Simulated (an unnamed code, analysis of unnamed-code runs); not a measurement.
# A defect in a sheet: Hf_S in monolayer HfS2

Question: what does Hf_S cost in monolayer HfS2, which spin state does it take, and where do its states lie against the vacuum level? Model: a cell of 27 host atoms with 1 S taken out and 1 Hf put in, with vacuum above and below.

Main program and level: unnamed code; plane-wave PAW DFT, PBEsol; supercells relaxed in a periodic cell with vacuum, the primitive cell and the final single points with the Coulomb interaction cut along the normal.

## 1. The structure

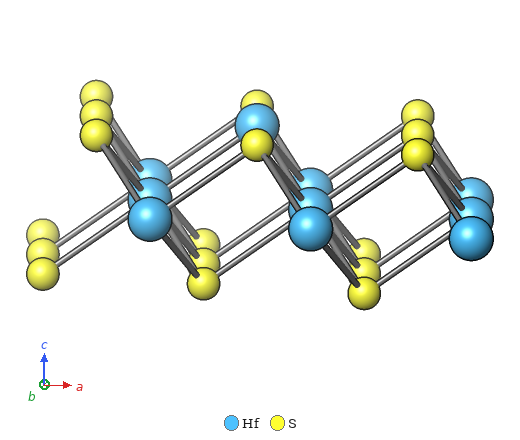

The starting structure, seen nearly edge on (hafnium blue, sulfur yellow). Bonds to atoms that aren't drawn are left out.

The cell holds 27 atoms: 10 Hf and 17 S. Cell: a = 10.791 Å, b = 10.791 Å, c = 33.000 Å, α = 90.0°, β = 90.0°, γ = 120.0°. It derives from HfS2 (HfS2 monolayer (from P-3m1)), repeated 3×3×1. Vacuum lies along c. Nearest the centre at fractional (0.556, 0.444, 0.544): Hf14 at 0.00 Å, Hf10 at 2.53 Å, Hf13 at 2.53 Å, Hf1 at 2.53 Å, S12 at 3.56 Å, S24 at 3.56 Å, S15 at 3.56 Å, S11 at 3.60 Å.

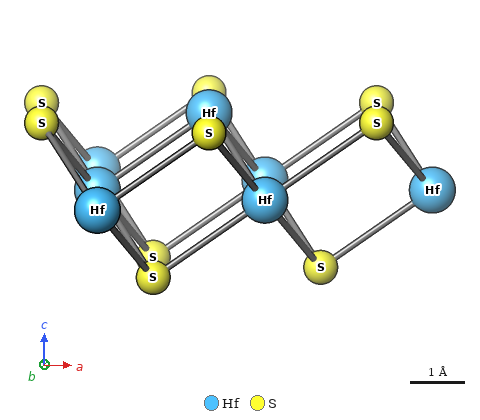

The atoms within 5 Å of the centre.

As a file:

```xyz
27
Lattice="10.7913 0.0000 0.0000 -5.3957 9.3456 0.0000 0.0000 0.0000 33.0000" Properties=species:S:1:pos:R:3
Hf    1.7986    3.1152   16.5000
S     1.7986    1.0384   17.9457
S     0.0000    2.0768   15.0543
Hf    0.0000    6.2304   16.5000
S     0.0000    4.1536   17.9457
S    -1.7986    5.1920   15.0543
Hf   -1.7986    9.3456   16.5000
S    -1.7986    7.2688   17.9457
S    -3.5971    8.3072   15.0543
Hf    5.3957    3.1152   16.5000
S     5.3957    1.0384   17.9457
S     3.5971    2.0768   15.0543
Hf    3.5971    6.2304   16.5000
Hf    3.5971    4.1536   17.9457
S     1.7986    5.1920   15.0543
Hf    1.7986    9.3456   16.5000
S     1.7986    7.2688   17.9457
S     0.0000    8.3072   15.0543
Hf    8.9928    3.1152   16.5000
S     8.9928    1.0384   17.9457
S     7.1942    2.0768   15.0543
Hf    7.1942    6.2304   16.5000
S     7.1942    4.1536   17.9457
S     5.3957    5.1920   15.0543
Hf    5.3957    9.3456   16.5000
S     5.3957    7.2688   17.9457
S     3.5971    8.3072   15.0543
```

The cell's shortest repeat is 10.8 Å.

## 2. The perfect sheet

One layer is cut from the bulk crystal and relaxed, atoms and in-plane cell, with the Coulomb interaction cut along the normal so that the layer doesn't feel its images.

cell/input.yaml

```yaml
crystal:
  lattice:
    - [3.639664, 0.0, 0.0]
    - [-1.819832, 3.152042, 0.0]
    - [0.0, 0.0, 26.858806]
  atoms:
    - { symbol: Hf, position: [1.0, 1.0, 0.5] }
    - { symbol: S, position: [0.6666667, 0.3333333, 0.5532192] }
    - { symbol: S, position: [0.3333333, 0.6666667, 0.4467808] }
  periodic: [true, true, false]
basis:
  ecutwfc: 420
  xc_grid: 2
hamiltonian:
  xc: pbesol
kpoints:
  mp_grid: { grid: [10, 10, 1] }
scf:
  occupations: { method: fermi_dirac, width: 0.02 }
  max_iter: 80
relax:
  f_tol: 0.005
  max_steps: 60
  cell: {}
output:
  forces: true
checkpoint:
  write: "../cell.run"
  compress: false
  write_wavefunctions: false
  write_every: 100000
```

Command:

```bash
$ dft run input.yaml --threads 4 --pin off --max-ram 10362MiB --backend cpu --events-out ev --progress --plain --runs-dir out
```

Numbers of over 12 decimals in the logs are rounded to 6 here.

Log:

```text
[... repeated set-up lines and file paths are left out, and long positions are rounded to six places ...]
Warning: crystal.periodic: the lattice vector that does not repeat stood 0.000° off the slab's normal, 26.859 Å along it as the deck builds it. [...]
crystal.periodic: the lattice vector that does not repeat stood 0.000° off the slab's normal, 26.859 Å along it as the deck builds it. [...]
Engine: dft, aarch64-unknown-linux-gnu
Pseudopotentials: kind: paw
Pseudopotential: Hf, paw, valence charge 26, recommended cutoff 420 eV (normal), Hf.paw
Pseudopotential: S, paw, valence charge 6, recommended cutoff 420 eV (normal), S.paw
Functional definition: PBEsol
  exchange = pbesol_x
  correlation = pbesol_c
Crystal: 3 atoms, lattice volume = 338.637 Å³
Basis set: ecut = 420 eV, 6519 PW (Γ), exchange–correlation on 50×50×400 points (8 copies of the dense FFT grid, shifted against one another)
Bands: 23, of which v1, the nominal top of the filled ones, is band 19 counted from 1 (18 counted from 0)
Symmetry: 12 space group operations
Space group: P-3m1 (ITA 164), of the structure as read, at distance tolerance 7.0e-5 Å
k-points: 14 of 100
Non-local potential: Hf, projectors of the file, l = 0: 3, l = 1: 2, l = 2: 2, l = 3: 3
Non-local potential: S, projectors of the file, l = 0: 2, l = 1: 2, l = 2: 2
PAW form: soft (Blöchl's): semilocal exchange-correlation on the pseudo side does not see the compensation charge
PAW frozen core: Hf, regenerated for the run's functional, and the local potential with it (the file was generated under x = pbe(κ = 0.804, μ = 0.219515), c = pbe(β = 0.066725))
PAW frozen core: S, regenerated for the run's functional, and the local potential with it (the file was generated under x = pbe(κ = 0.804, μ = 0.219515), c = pbe(β = 0.066725))
PAW one-centre angular grid: Hf, 590 points (default); XC on 64 Gauss nodes
PAW one-centre angular grid: S, 110 points (default); XC on 64 Gauss nodes
Initial density: superposition of atomic densities (neutral atoms: chi_scale 0, normalization atom), corrected by the library's trained network
Initial wavefunctions: pseudopotential atomic-orbital guess
Functional: x = pbesol(κ = 0.804, μ = 0.123457), c = pbesol(β = 0.046)
SCF iter   1: F=—  HF=-17372.537977 eV  |F-HF|=—  |Δ(HF+E_count)|=         —  Δρ=2.61e-3  dr2=4.48e-2  ethr=1.77e-3  ⟨swp⟩=13.9  Hψ=2446  notcnv=0
preconditioner: auto → none  [insulator: Δε(μ)=1.138 eV  Ē_g=11.616 eV  σ=0.020 eV  W_gap=1.00  n_scr=16 (ndim 8)  ℏωp=11.1 eV  f_vac=0.783  D(μ)=0.00/eV (n_scr^D=0)  ε∞_Penn≈1.9]
SCF iter   2: F=—  HF=-17372.536877 eV  |F-HF|=—  |Δ(HF+E_count)|=   1.10e-3  Δρ=1.73e-3  dr2=3.56e-2  ethr=1.18e-4  ⟨swp⟩=4.6  Hψ=953  notcnv=0
[...]
relax step   1: F+E_penalty+E_count = -17372.52988193 eV  Δ(F+E_penalty+E_count) = +0.000e0 eV  max|allowed force component| = 4.024e-2 eV/Å  Δτ_max = 0.0000 Å  P = -1.201 N/m  Ω = 338.637 Å³  fix = [c, alpha, beta]  reactions: c +0.000 N/m  (8 SCF iters, dr2 threshold 1.00e-7 eV, accepted)
[...]
relax step   2: F+E_penalty+E_count = -17372.53950016 eV  Δ(F+E_penalty+E_count) = -9.618e-3 eV  max|allowed force component| = 3.901e-2 eV/Å  Δτ_max = 0.0196 Å  P = -0.086 N/m  Ω = 330.722 Å³  energy of the carried Pulay correction = +2.228e-4 eV  fix = [c, alpha, beta]  reactions: c -0.000 N/m  (6 SCF iters, dr2 threshold 3.00e-7 eV, accepted)
[...]
relax step   5: F+E_penalty+E_count = -17372.53940514 eV  Δ(F+E_penalty+E_count) = +2.188e-4 eV  max|allowed force component| = 6.462e-5 eV/Å  Δτ_max = 0.0000 Å  P = -0.001 N/m  Ω = 330.765 Å³  fix = [c, alpha, beta]  reactions: c -0.000 N/m  stress off target by 1.08e-3 N/m on what of the cell is left free  SCF on the basis re-selected at this cell (its energy is not comparable with the rows above)  (6 SCF iters)
basis re-selected at this cell: Δ(F+E_penalty+E_count) = +2.188e-4 eV, ΔP = -0.000 N/m vs the last step (what re-selecting the basis moved, of the pressure what is left beyond the Pulay correction that the steps carried, after the strain that the cell walked [...]
SCF converged after 6 iterations
Free energy (F): -17372.539405 eV
Harris-Foulkes:  -17372.539405 eV  (|F-HF|=2.91e-11)
Internal energy: -17372.539405 eV  (E = F + TS)
E sigma→0 (E₀):  -17372.539405 eV
Fermi energy:    -5.749372 eV
--- Per-component energies (eV) ---
  E_band       = -787.597938
  E_kinetic    = 634.891793
  E_local      = -79603.916753  (includes V_loc(G=0)·N_el)
  E_nonlocal   = -1180.780519
  E_hartree    = 39195.424443
  E_xc         = -489.580646
  E_vxc        = -440.151699  (∫ρ·V_xc dr)
  E_paw        = -7974.935104  (= ΣΔE_a)
  E_vpaw       = 1411.510473  (= ΣTr[D̂ρ^β])
  E_aug_tail   = 0.000002  (compensation charges beyond the density's cutoff)
  E_ewald      = 32044.982388
  E_core_change = 1.374990  (= ΣΔE_core)
  E_smearing   = -0.000000  (= −TS)
  E_closure    = 0.000000  (closes the sum)
  Σ components = -17372.539405   (vs F -17372.539405, Δ=0.00e0)
--- Forces (eV/Å), atoms counted from 1 ---
  atom   1  Hf     0.00000000     0.00000000     0.00000000
  atom   2  S     -0.00000000     0.00000000     0.00006462
  atom   3  S     -0.00000000    -0.00000000    -0.00006462
  max |Σ_I F_I| component: 1.85e-17 eV/Å
--- 2D stress c σ (N/m, compression-positive) ---
       -0.001076      -0.000000       0.000000
        0.000000      -0.001076       0.000000
        0.000000       0.000000      -0.000000
  P = ½ c Tr σ = -0.0011 N/m
--- Relaxed structure (4 steps of the walk, 3 accepted, 1 SCFs on fresh bases) ---
  F+E_penalty+E_count = -17372.53940514 eV   max|allowed force component| = 6.462e-5 eV/Å   (the final SCF, on the basis selected at the relaxed cell)
  cell:  # Å, volume = 330.7648 Å³
    - [3.597109, 0.0, 0]
    - [-1.798555, 3.115188, 0]
    - [0, 0, 29.517617]
  atoms:
    - { symbol: Hf, position: [1.0, 1.0, 0.454962] }
    - { symbol: S, position: [0.666667, 0.333333, 0.503939] }
    - { symbol: S, position: [0.333333, 0.666667, 0.405986] }
```

Elapsed: 7.3 s, on 4 threads of Arm Neoverse V2, shared host; peak memory 0.65 GiB; 27 s of CPU time.

The in-plane vectors went from 3.640 and 3.640 Å, as in the bulk, to 3.597 and 3.597 Å; the layer is 2.89 Å thick between its outer atoms.

## 3. Does the sheet stay flat and symmetric?

The defect-free supercell is relaxed from atoms displaced by 0.08 Å at random. A buckling or a charge-density wave of the sheet itself would otherwise be counted to the defect.

pristine.relax/input.yaml

```yaml
crystal:
  lattice:
    - [10.7913284306, 0.0, 0.0]
    - [-5.3956642153, 9.3455645614, 0.0]
    - [0.0, 0.0, 15.0]
  atoms:
    - { symbol: Hf, position: [0.3333333333, 0.3333333333, 0.5] }
    - { symbol: S, position: [0.2222222222, 0.1111111111, 0.5963780458] }
    - { symbol: S, position: [0.1111111111, 0.2222222222, 0.4036219542] }
    - { symbol: Hf, position: [0.3333333333, 0.6666666667, 0.5] }
[... 17 atom lines left out ...]
    - { symbol: Hf, position: [1.0, 0.6666666667, 0.5] }
    - { symbol: S, position: [0.8888888889, 0.4444444444, 0.5963780458] }
    - { symbol: S, position: [0.7777777778, 0.5555555556, 0.4036219542] }
    - { symbol: Hf, position: [1.0, 1.0, 0.5] }
    - { symbol: S, position: [0.8888888889, 0.7777777778, 0.5963780458] }
    - { symbol: S, position: [0.7777777778, 0.8888888889, 0.4036219542] }
basis:
  ecutwfc: 420
  xc_grid: 2
hamiltonian:
  xc: pbesol
kpoints:
  mp_grid: { grid: [2, 2, 1] }
scf:
  occupations: { method: fermi_dirac, width: 0.01 }
  max_iter: 80
output:
  forces: true
relax:
  f_tol: 0.015
  max_steps: 100
  random_displacement: { amplitude: 0.08, seed: 5762 }
```

Log:

```text
[...]
Crystal: 27 atoms, lattice volume = 1512.766 Å³
Basis set: ecut = 420 eV, 29463 PW (Γ), exchange–correlation on 150×150×216 points (8 copies of the dense FFT grid, shifted against one another)
Bands: 206, of which v1, the nominal top of the filled ones, is band 171 counted from 1 (170 counted from 0)
Symmetry: 1 space group operations
k-points: 4
[...]
SCF iter   1: F=—  HF=-156352.073195 eV  |F-HF|=—  |Δ(HF+E_count)|=         —  Δρ=3.28e-3  dr2=3.03e-1  ethr=1.77e-3  ⟨swp⟩=7.2  Hψ=3322  notcnv=0  defer=53
[...]
SCF iter   7: F=-156352.037261 eV  HF=-156352.037259 eV  |F-HF|=1.67e-6  |Δ(HF+E_count)|=   2.42e-6  Δρ=9.90e-6  dr2=2.25e-6  ethr=1.64e-9  ⟨swp⟩=5.0  Hψ=2829  notcnv=0
SCF 1 converged in 7 iterations: F = -156352.037261 eV  dr2 = 2.25e-6
[...]
- { symbol: Hf, position: [0.332996, 0.666460, 0.500179] }
    - { symbol: S, position: [0.221896, 0.444264, 0.596521] }
    - { symbol: S, position: [0.110765, 0.555325, 0.403863] }
    - { symbol: Hf, position: [0.333000, 0.999790, 0.500219] }
    - { symbol: S, position: [0.221868, 0.777555, 0.596500] }
    - { symbol: S, position: [0.110782, 0.888714, 0.403870] }
    - { symbol: Hf, position: [0.666325, 0.333131, 0.500240] }
    - { symbol: S, position: [0.555201, 0.110894, 0.596545] }
    - { symbol: S, position: [0.444128, 0.222037, 0.403903] }
    - { symbol: Hf, position: [0.666331, 0.666464, 0.500308] }
[...]
- { symbol: Hf, position: [0.666334, 0.999791, 0.500226] }
[...]
- { symbol: Hf, position: [0.999650, 0.333134, 0.500227] }
[...]
- { symbol: Hf, position: [0.999663, 0.666471, 0.500150] }
    - { symbol: S, position: [0.888586, 0.444286, 0.596527] }
    - { symbol: S, position: [0.777376, 0.555350, 0.403916] }
    - { symbol: Hf, position: [0.999669, 0.999806, 0.500213] }
    - { symbol: S, position: [0.888619, 0.777589, 0.596546] }
    - { symbol: S, position: [0.777409, 0.888643, 0.403932] }
[key lines of the parts left out:]
SCF converged after 6 iterations
Free energy (F): -156352.735761 eV
Fermi energy:    0.303368 eV
```

Elapsed: 73 s, on 4 threads; peak memory 5.1 GiB.

A first try of the k-points missed the dense mesh's energy by 78 meV an atom, so the mesh was refined. At a 2×2×1 Γ-centred mesh the symmetric supercell lies within 5 meV an atom of the primitive cell's dense mesh.

It returns to the energy of the symmetric cell, so the symmetric sheet is kept as the host.

## 4. Band edges against the vacuum level

With the interaction cut along the normal, the potential far from the sheet is the zero of energy, so band edges and defect states of different cells share one scale, as long as a cell has no dipole along the normal.

host/input.yaml

```yaml
crystal:
  lattice:
    - [3.5971094769, 0.0, 0.0]
    - [-1.7985547384, 3.1151881871, 0.0]
    - [0.0, 0.0, 33.0]
  atoms:
    - { symbol: Hf, position: [1.0, 1.0, 0.5] }
    - { symbol: S, position: [0.6666666667, 0.3333333333, 0.5438082026] }
    - { symbol: S, position: [0.3333333333, 0.6666666667, 0.4561917974] }
  periodic: [true, true, false]
basis:
  ecutwfc: 420
  xc_grid: 2
hamiltonian:
  xc: pbesol
kpoints:
  mp_grid: { grid: [6, 6, 1] }
  band_path: { path: [VBM, CBM], npoints: 1 }
scf:
  occupations: { method: fixed }
  max_iter: 80
output:
  forces: true
  eigenvalues: true
  write_potential: true
  volumetric_format: npy
```

Log:

```text
[...]
Crystal: 3 atoms, lattice volume = 369.787 Å³
Basis set: ecut = 420 eV, 7155 PW (Γ), exchange–correlation on 50×50×450 points (8 copies of the dense FFT grid, shifted against one another)
Bands: 23, of which v1, the nominal top of the filled ones, is band 19 counted from 1 (18 counted from 0)
Symmetry: 12 space group operations
[...]
k-points: 7 of 36
[...]
SCF iter   1: F=—  HF=-17372.530926 eV  |F-HF|=—  |Δ(HF+E_count)|=         —  Δρ=2.19e-3  dr2=3.30e-2  ethr=1.77e-3  ⟨swp⟩=7.3  Hψ=878  notcnv=0  defer=13
[...]
SCF iter   7: F=-17372.526195 eV  HF=-17372.526195 eV  |F-HF|=9.77e-8  |Δ(HF+E_count)|=   1.16e-7  Δρ=1.85e-6  dr2=8.25e-9  ethr=2.63e-10  ⟨swp⟩=28.9  Hψ=2145  notcnv=0
SCF 1 converged in 7 iterations: F = -17372.526195 eV  dr2 = 8.25e-9
[...]
NSCF: frozen V_eff on 7 k-points
[...]
SCF converged after 7 iterations
Free energy (F): -17372.526195 eV
[...]
Internal energy: -17372.526195 eV  (E = F + TS)
E sigma→0 (E₀):  -17372.526195 eV
Fermi energy:    -6.289797 eV
[...]
--- Forces (eV/Å), atoms counted from 1 ---
  atom   1  Hf     0.00000000     0.00000000     0.00000000
  atom   2  S     -0.00000000    -0.00000000    -0.01035406
  atom   3  S      0.00000000     0.00000000     0.01035406
  max |Σ_I F_I| component: 4.63e-18 eV/Å
--- Band table (eV; the first three rows and the last of 7) ---
[...]
[... further k-points left out ...]
```

The job ended after 2.8 s (4 threads; peak memory 0.62 GiB; 9.5 s of CPU time).

In the SCF lines HF is the Harris–Foulkes energy and dr2 the Hartree energy of the density residual, in eV; the loop may stop once dr2 is under the threshold and the program's other checks hold. Hψ counts applications of the Hamiltonian.

The band edges were searched for over the zone, on the density of this mesh. The valence top lies 6.29 eV and the conduction bottom 5.20 eV below the vacuum level: a gap of 1.09 eV.

[end of part 1 of 2]

[Logs are printed without paths, hosts, clocks, repeated set-up lines and the standing remarks that a program may print on its own settings, such as how far it seeks lower states.]

[Hosts, paths, dates, database ids (printed as entryN), source tags and the programs' standing remarks are cut or masked in the printed files.]

[Maps of the electrostatic potential energy from the unnamed code leave out the sawtooth potential of an applied field or a dipole correction, so their vacuum need not be flat.]
